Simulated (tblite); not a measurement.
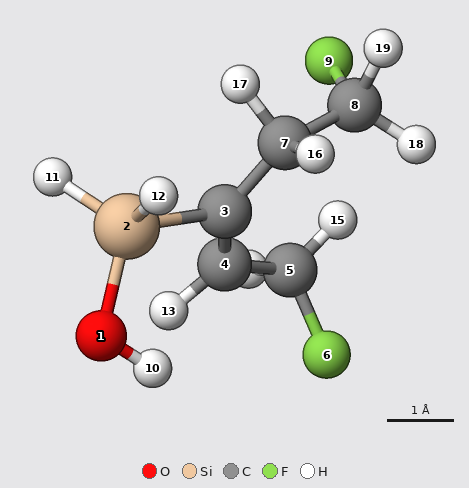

**Figure 1.** The starting structure (ball-and-stick view, seen at a tilt; atoms are numbered from 1 in the order of the input). Bond lengths as drawn: C–C 1.33 to 1.45 Å, C–F 1.39 to 1.40 Å, C–H 1.07 to 1.17 Å, C–Si 1.88 Å, H–O 1.00 Å, H–Si 1.44 to 1.48 Å and O–Si 1.71 Å.

**C₅H₁₀F₂OSi: geometry relaxation (part 1 of 4)**

- system: C₅H₁₀F₂OSi
- method: GFN2-xTB geometry optimisation, gas phase (tblite 0.8.0)

It belongs to a series of runs on one base structure; here: H on C replaced by CH2F.

Input file
```
{"job": {"kind": "relax", "xc": "GFN2-xTB", "basis": "xTB"}, "charge": 0, "multiplicity": 1}
O      3.354800    -0.059400     0.084300
Si     2.074100    -1.067900    -0.445800
C      0.419500    -0.215100    -0.168600
C      0.428900     1.084600    -0.440400
C     -0.664400     2.031000    -0.323900
F     -0.357200     3.063300     0.569100
C     -0.666600    -1.064500     0.228100
C     -2.078500    -0.745800     0.246200
F     -2.674400    -0.474000    -0.982100
H      2.920500     0.676600     0.608000
H      2.232500    -1.411600    -1.837800
H      2.027600    -2.244800     0.457200
H      1.402800     1.500000    -0.764300
H     -0.631200     2.593900    -1.323700
H     -1.682500     1.726700    -0.251300
H     -0.447700    -1.615500     1.232000
H     -0.590100    -1.963500    -0.481000
H     -2.461900    -0.086100     1.068800
H     -2.616000    -1.718700     0.533000
```

The first line tells a small driver script what to run in tblite; the rest is the geometry in Å.

Hardware: 1 CPU thread, shared host.

Launch command:
```bash
OMP_NUM_THREADS=1 python <driver script> task.json out
```

Output
```
step      E/eV     max force
  0    -844.66886    4.079
  1    -845.30466    1.569
  2    -845.41940    1.565
  3    -845.50020    0.787
  4    -845.57670    0.563
  5    -845.60058    0.398
  6    -845.61848    0.325
  7    -845.63214    0.290
  8    -845.64560    0.263
  9    -845.65695    0.259
 10    -845.66671    0.202
 11    -845.67327    0.174
 12    -845.67752    0.160
 13    -845.68180    0.180
 14    -845.68714    0.193
 15    -845.69294    0.185
 16    -845.69835    0.181
 17    -845.70283    0.148
 18    -845.70653    0.128
 19    -845.70945    0.111
 20    -845.71145    0.092
 21    -845.71287    0.084
 22    -845.71423    0.088
 23    -845.71579    0.120
 24    -845.71735    0.099
 25    -845.71866    0.084
 26    -845.71983    0.079
 27    -845.72112    0.096
 28    -845.72251    0.106
 29    -845.72370    0.081
 30    -845.72457    0.061
 31    -845.72521    0.056
 32    -845.72577    0.065
 33    -845.72636    0.061
 34    -845.72701    0.059
 35    -845.72785    0.079
 36    -845.72891    0.081
 37    -845.73000    0.109
 38    -845.73040    0.226
 39    -845.73168    0.072
 40    -845.73245    0.068
 41    -845.73368    0.071
 42    -845.73460    0.076
 43    -845.73539    0.108
 44    -845.73606    0.084
 45    -845.73675    0.056
 46    -845.73737    0.059
 47    -845.73793    0.058
 48    -845.73844    0.080
 49    -845.73899    0.058
 50    -845.73969    0.105
 51    -845.74061    0.074
 52    -845.74190    0.077
 53    -845.74263    0.069
 54    -845.74357    0.067
 55    -845.74441    0.068
 56    -845.74520    0.065
 57    -845.74586    0.061
 58    -845.74656    0.071
 59    -845.74736    0.077
 60    -845.74825    0.073
 61    -845.74907    0.064
 62    -845.74987    0.079
 63    -845.75083    0.089
 64    -845.75209    0.106
 65    -845.75338    0.176
 66    -845.75447    0.209
 67    -845.75622    0.100
 68    -845.75829    0.095
 69    -845.76117    0.154
 70    -845.76365    0.243
 71    -845.76711    0.102
 72    -845.76910    0.121
 73    -845.77085    0.295
 74    -845.77331    0.120
 75    -845.77511    0.097
 76    -845.78095    0.198
 77    -845.78320    0.136
 78    -845.78583    0.187
 79    -845.78822    0.150
 80    -845.79095    0.139
 81    -845.79603    0.133
 82    -845.79955    0.216
 83    -845.80384    0.198
 84    -845.80662    0.148
 85    -845.80901    0.415
 86    -845.81340    0.279
 87    -845.81715    0.199
 88    -845.82175    0.132
 89    -845.82584    0.104
 90    -845.82817    0.106
 91    -845.82995    0.124
 92    -845.83162    0.168
 93    -845.83343    0.108
 94    -845.83483    0.072
 95    -845.83541    0.077
 96    -845.83621    0.048
 97    -845.83666    0.038
 98    -845.83700    0.048
 99    -845.83741    0.056
100    -845.83798    0.063
101    -845.83869    0.066
102    -845.83942    0.051
103    -845.84008    0.070
104    -845.84078    0.100
105    -845.84150    0.073
106    -845.84231    0.064
107    -845.84292    0.060
108    -845.84370    0.089
109    -845.84477    0.107
110    -845.84631    0.083
111    -845.84757    0.088
112    -845.84865    0.083
113    -845.84969    0.082
114    -845.85091    0.072
115    -845.85219    0.111
116    -845.85357    0.087
117    -845.85491    0.117
118    -845.85659    0.081
119    -845.85832    0.097
120    -845.85996    0.123
121    -845.86159    0.094
122    -845.86269    0.098
123    -845.86359    0.131
124    -845.86501    0.097
125    -845.86807    0.104
126    -845.87088    0.114
127    -845.87372    0.121
128    -845.87547    0.148
129    -845.87811    0.152
130    -845.88188    0.127
131    -845.88678    0.120
132    -845.89093    0.178
133    -845.89362    0.139
134    -845.89577    0.195
135    -845.89791    0.152
136    -845.89948    0.119
137    -845.90071    0.069
138    -845.90149    0.059
139    -845.90261    0.061
140    -845.90348    0.075
141    -845.90433    0.092
142    -845.90521    0.089
143    -845.90620    0.071
144    -845.90708    0.068
145    -845.90789    0.080
146    -845.90865    0.069
147    -845.90943    0.069
148    -845.91013    0.068
149    -845.91103    0.077
150    -845.91213    0.082
151    -845.91377    0.103
152    -845.91532    0.387
153    -845.91707    0.245
154    -845.91614    0.342
155    -845.92188    0.185
156    -845.92475    0.198
157    -845.92755    0.230
158    -845.93260    0.168
159    -845.93249    0.474
160    -845.93784    0.172
161    -845.94079    0.137
162    -845.94740    0.233
163    -845.95082    0.122
164    -845.95435    0.102
165    -845.95697    0.105
166    -845.95829    0.103
167    -845.95971    0.112
168    -845.96108    0.121
169    -845.96291    0.146
170    -845.96549    0.141
171    -845.96804    0.254
172    -845.97143    0.158
173    -845.97499    0.157
174    -845.98052    0.166
175    -845.98429    0.120
176    -845.98768    0.208
177    -845.98458    0.320
178    -845.99034    0.086
179    -845.99118    0.126
180    -845.99238    0.101
181    -845.99436    0.165
182    -845.99480    0.167
183    -845.99567    0.048
184    -845.99623    0.089
185    -845.99680    0.080
186    -845.99734    0.044
187    -845.99769    0.046
188    -845.99798    0.050
189    -845.99816    0.031
190    -845.99830    0.035
191    -845.99842    0.023
192    -845.99852    0.020
193    -845.99862    0.023
194    -845.99872    0.026
195    -845.99879    0.019
196    -845.99884    0.015
197    -845.99887    0.013
198    -845.99889    0.011
199    -845.99892    0.013
200    -845.99894    0.014
201    -845.99897    0.010
202    -845.99899    0.010
```

Trajectory as extended XYZ (Å, eV, eV/Å), 43 of the 203 frames kept, from step=0 to step=202
```
19
Properties=species:S:1:pos:R:3:forces:R:3 step=0 energy=-844.66886
O     3.3548   -0.0594    0.0843   -2.6950   0.1730   0.2220
Si    2.0741   -1.0679   -0.4458    1.5930   0.0870   1.1270
C     0.4195   -0.2151   -0.1686    1.4830   1.2020  -0.3000
C     0.4289    1.0846   -0.4404    0.9380  -0.6820   0.4010
C    -0.6644    2.0310   -0.3239    0.4400   2.7300  -2.2950
F    -0.3572    3.0633    0.5691   -0.3580  -0.5470   0.2120
C    -0.6666   -1.0645    0.2281    0.9150  -3.8850   0.4740
C    -2.0785   -0.7458    0.2462   -3.7060  -1.1230   1.2820
F    -2.6744   -0.4740   -0.9821    0.5810   0.5780   0.5200
H     2.9205    0.6766    0.6080    1.1820  -1.0750  -0.7910
H     2.2325   -1.4116   -1.8378    0.1760   0.0100  -0.2330
H     2.0276   -2.2448    0.4572    0.1730   0.1960  -0.2540
H     1.4028    1.5000   -0.7643   -0.8140   0.0840   0.2140
H    -0.6312    2.5939   -1.3237   -0.2490  -0.3180   0.6560
H    -1.6825    1.7267   -0.2513   -0.4660  -0.4670   0.8030
H    -0.4477   -1.6155    1.2320   -0.1200   1.1560  -1.1840
H    -0.5901   -1.9635   -0.4810   -0.0350   0.8090   0.4810
H    -2.4619   -0.0861    1.0688    0.4950   0.3900  -1.0690
H    -2.6160   -1.7187    0.5330    0.4650   0.6810  -0.2660
19
Properties=species:S:1:pos:R:3:forces:R:3 step=5 energy=-845.60058
O     3.2598   -0.0745    0.0705    0.0970   0.1070   0.0230
Si    2.1082   -1.1038   -0.4166   -0.3310   0.1660   0.0790
C     0.4450   -0.2157   -0.1561   -0.2400  -0.1250  -0.0890
C     0.4314    1.0810   -0.4197   -0.0150   0.3000  -0.2440
C    -0.6611    2.1021   -0.4020    0.0460  -0.0280  -0.0560
F    -0.3884    3.0380    0.5858   -0.0500   0.0260  -0.1000
C    -0.6673   -1.1530    0.2230    0.0950  -0.1660   0.0220
C    -2.1490   -0.8104    0.2860   -0.0480  -0.0130  -0.0070
F    -2.6372   -0.4207   -0.9381    0.0040   0.0470  -0.0430
H     2.9822    0.6736    0.6012    0.1950  -0.0590  -0.0530
H     2.2588   -1.4040   -1.8301    0.1640  -0.0220  -0.0470
H     2.0562   -2.2583    0.4534    0.1650  -0.3350   0.1380
H     1.3689    1.5273   -0.7498   -0.0830   0.0050   0.1640
H    -0.6535    2.6386   -1.3646   -0.1170   0.0180   0.2140
H    -1.6550    1.7122   -0.1934   -0.0160  -0.0210   0.0000
H    -0.4306   -1.5654    1.2081    0.0990  -0.0270  -0.0050
H    -0.5859   -1.9770   -0.4940    0.0040  -0.0660   0.0520
H    -2.4307   -0.0295    1.0030    0.1850  -0.0450  -0.0460
H    -2.6617   -1.7512    0.5410   -0.1550   0.2390  -0.0020
19
Properties=species:S:1:pos:R:3:forces:R:3 step=10 energy=-845.66671
O     3.2514   -0.0825    0.0538    0.0630  -0.0120  -0.0100
Si    2.0739   -1.1063   -0.3901    0.0940  -0.1120  -0.0790
C     0.4045   -0.2135   -0.1847    0.1570  -0.1260   0.0160
C     0.4068    1.0887   -0.4514    0.0020  -0.0600   0.1370
C    -0.6783    2.1097   -0.4094   -0.0520  -0.0290   0.0220
F    -0.4015    3.0473    0.5726    0.0160   0.0000   0.0710
C    -0.6753   -1.1833    0.2174    0.0400   0.0760  -0.0930
C    -2.1498   -0.8144    0.2786    0.0190   0.0850   0.0090
F    -2.6248   -0.4009   -0.9435    0.0330   0.0130  -0.0410
H     3.0474    0.6739    0.5994    0.0800  -0.0100   0.0260
H     2.3050   -1.4025   -1.8067    0.0170  -0.0110   0.1510
H     2.1061   -2.3083    0.4605    0.0020   0.1600  -0.0880
H     1.3610    1.5419   -0.7127   -0.0990  -0.0560  -0.0050
H    -0.6964    2.6680   -1.3483   -0.1080   0.0360  -0.1250
H    -1.6583    1.7016   -0.1856   -0.1440   0.0190   0.0040
H    -0.4003   -1.5689    1.2059   -0.0720   0.0150  -0.0760
H    -0.5833   -2.0147   -0.4864   -0.0390  -0.0860   0.0200
H    -2.3729   -0.0190    0.9924    0.0530   0.0940   0.0570
H    -2.7247   -1.7076    0.5457   -0.0630   0.0050   0.0040
19
Properties=species:S:1:pos:R:3:forces:R:3 step=14 energy=-845.68714
O     3.2648   -0.0872    0.0456    0.0970   0.0230  -0.0030
Si    2.0846   -1.1107   -0.3871    0.0730   0.1210   0.0360
C     0.4120   -0.2286   -0.1944   -0.1120   0.0760   0.0190
C     0.3923    1.0795   -0.4390   -0.0710  -0.0190  -0.0460
C    -0.6983    2.1063   -0.4082   -0.0410  -0.0360   0.0100
F    -0.4060    3.0445    0.5750   -0.0610  -0.0860  -0.0430
C    -0.6750   -1.1900    0.2012   -0.0650  -0.1000   0.0470
C    -2.1463   -0.7994    0.2749    0.0250   0.0020  -0.0270
F    -2.6147   -0.3896   -0.9524    0.0000   0.0870   0.0450
H     3.0897    0.6675    0.6029    0.0430  -0.0240   0.0260
H     2.3295   -1.4098   -1.7835    0.0510  -0.0680  -0.1730
H     2.1252   -2.3031    0.4527   -0.0150  -0.0370   0.0860
H     1.3412    1.5367   -0.6999   -0.0030   0.0310  -0.0030
H    -0.7334    2.6734   -1.3515    0.0230  -0.1470   0.0910
H    -1.6864    1.7069   -0.1839    0.0080   0.0580   0.0310
H    -0.4054   -1.5687    1.1909   -0.0330  -0.0170   0.0590
H    -0.5927   -2.0431   -0.4791   -0.0410   0.0210  -0.0530
H    -2.3391    0.0015    0.9972    0.0260   0.0310  -0.1020
H    -2.7518   -1.6769    0.5462    0.0980   0.0840  -0.0010
19
Properties=species:S:1:pos:R:3:forces:R:3 step=19 energy=-845.70945
O     3.3106   -0.0849    0.0327   -0.0790   0.0060  -0.0450
Si    2.1125   -1.0963   -0.3890   -0.0900  -0.0370  -0.0500
C     0.4067   -0.2463   -0.1995    0.0870  -0.0690  -0.0080
C     0.3592    1.0617   -0.4380    0.0350  -0.0020   0.0100
C    -0.7353    2.0851   -0.3988    0.0130  -0.0400   0.0040
F    -0.4277    3.0233    0.5752   -0.0060   0.0200   0.0170
C    -0.6813   -1.2135    0.1925    0.0800   0.0660  -0.0050
C    -2.1342   -0.7720    0.2628    0.0000   0.0300   0.0120
F    -2.6023   -0.3454   -0.9573    0.0190   0.0150  -0.0320
H     3.1583    0.6527    0.6190    0.0390  -0.0280   0.0180
H     2.3721   -1.4342   -1.7873   -0.0020   0.0430   0.0690
H     2.1416   -2.2891    0.4641   -0.0070   0.0690   0.0260
H     1.3052    1.5383   -0.6851   -0.0670   0.0100  -0.0110
H    -0.7700    2.6379   -1.3445    0.0310  -0.0110  -0.0490
H    -1.7324    1.7218   -0.1677   -0.0170  -0.0890   0.0450
H    -0.4254   -1.5803    1.1913   -0.0100  -0.0610  -0.0200
H    -0.6176   -2.0695   -0.4874    0.0110   0.0610   0.0030
H    -2.2885    0.0424    0.9750    0.0060   0.0420   0.0140
H    -2.7611   -1.6225    0.5496   -0.0420  -0.0240   0.0030
19
Properties=species:S:1:pos:R:3:forces:R:3 step=24 energy=-845.71735
O     3.3036   -0.0797    0.0098    0.0280   0.0510  -0.0560
Si    2.1072   -1.0968   -0.3941    0.0670  -0.0150   0.0440
C     0.4126   -0.2537   -0.1998   -0.0650   0.0580   0.0470
C     0.3529    1.0539   -0.4327    0.0060   0.0110  -0.0030
C    -0.7474    2.0676   -0.3939   -0.0100   0.0300   0.0160
F    -0.4401    3.0149    0.5732   -0.0100   0.0120   0.0000
C    -0.6775   -1.2113    0.1922   -0.0830  -0.0440   0.0070
C    -2.1281   -0.7561    0.2617   -0.0090  -0.0010  -0.0010
F    -2.5893   -0.3283   -0.9625    0.0260  -0.0100   0.0070
H     3.1921    0.6353    0.6315   -0.0040  -0.0420   0.0200
H     2.3873   -1.4326   -1.7826   -0.0100  -0.0060  -0.0240
H     2.1428   -2.2686    0.4828   -0.0150  -0.0080   0.0310
H     1.2845    1.5456   -0.6879    0.0850   0.0030  -0.0220
H    -0.7741    2.6130   -1.3460   -0.0530  -0.0260   0.0070
H    -1.7421    1.7023   -0.1515    0.0270  -0.0190  -0.0240
H    -0.4329   -1.6019    1.1846    0.0270   0.0030   0.0010
H    -0.6221   -2.0593   -0.4948   -0.0070  -0.0140  -0.0610
H    -2.2719    0.0655    0.9694   -0.0130  -0.0240   0.0130
H    -2.7673   -1.6007    0.5482    0.0130   0.0410  -0.0010
19
Properties=species:S:1:pos:R:3:forces:R:3 step=29 energy=-845.72370
O     3.3037   -0.0559   -0.0343   -0.0020   0.0160  -0.0120
Si    2.1104   -1.0965   -0.3875   -0.0220   0.0430  -0.0060
C     0.4106   -0.2516   -0.1872    0.0560  -0.0230  -0.0430
C     0.3561    1.0555   -0.4275    0.0040  -0.0040  -0.0050
C    -0.7540    2.0596   -0.3882    0.0220  -0.0210  -0.0290
F    -0.4560    3.0166    0.5714   -0.0250   0.0070  -0.0370
C    -0.6835   -1.2161    0.1903    0.0720   0.0370  -0.0090
C    -2.1266   -0.7440    0.2626    0.0130  -0.0280   0.0000
F    -2.5700   -0.3168   -0.9680   -0.0330   0.0190   0.0190
H     3.2209    0.6027    0.6512    0.0200  -0.0300   0.0160
H     2.3940   -1.4317   -1.7773   -0.0290  -0.0310   0.0370
H     2.1399   -2.2543    0.5122    0.0170   0.0230  -0.0030
H     1.2886    1.5461   -0.6945   -0.0190  -0.0440   0.0460
H    -0.7996    2.5891   -1.3477   -0.0140   0.0360   0.0130
H    -1.7402    1.6759   -0.1435    0.0170   0.0310   0.0200
H    -0.4314   -1.6225    1.1745   -0.0220  -0.0190  -0.0150
H    -0.6306   -2.0493   -0.5191   -0.0270   0.0470   0.0220
H    -2.2629    0.0776    0.9721   -0.0040  -0.0180  -0.0190
H    -2.7793   -1.5751    0.5484   -0.0230  -0.0410   0.0030
19
Properties=species:S:1:pos:R:3:forces:R:3 step=34 energy=-845.72701
O     3.3045   -0.0396   -0.0571   -0.0090   0.0070   0.0160
Si    2.1128   -1.0899   -0.3839   -0.0100  -0.0110  -0.0160
C     0.4137   -0.2516   -0.1890   -0.0210   0.0010   0.0310
C     0.3572    1.0553   -0.4273    0.0000   0.0110  -0.0030
C    -0.7552    2.0554   -0.3917   -0.0160   0.0320   0.0090
F    -0.4662    3.0209    0.5608    0.0430   0.0320   0.0220
C    -0.6812   -1.2133    0.1875   -0.0310  -0.0220  -0.0200
C    -2.1251   -0.7445    0.2631   -0.0290   0.0220   0.0020
F    -2.5714   -0.3089   -0.9635   -0.0270  -0.0060  -0.0150
H     3.2418    0.5798    0.6661    0.0410  -0.0100   0.0080
H     2.3884   -1.4435   -1.7681   -0.0090  -0.0300  -0.0080
H     2.1453   -2.2401    0.5244    0.0260   0.0170   0.0190
H     1.2931    1.5393   -0.6855    0.0070   0.0370   0.0070
H    -0.8142    2.5881   -1.3477    0.0160  -0.0090  -0.0470
H    -1.7367    1.6711   -0.1355   -0.0300  -0.0150  -0.0040
H    -0.4336   -1.6351    1.1659    0.0090   0.0080  -0.0040
H    -0.6387   -2.0374   -0.5289    0.0180  -0.0390  -0.0400
H    -2.2606    0.0765    0.9711   -0.0110   0.0070   0.0480
H    -2.7836   -1.5734    0.5469    0.0330  -0.0310  -0.0050
```

Time and hardware: the GFN2-xTB geometry optimisation behind this (19 atoms in its input) took 1.6 s of wall time on one thread of Arm Neoverse V1, with a peak memory of 0.18 GiB. The machine was shared with other jobs, which can slow a run.
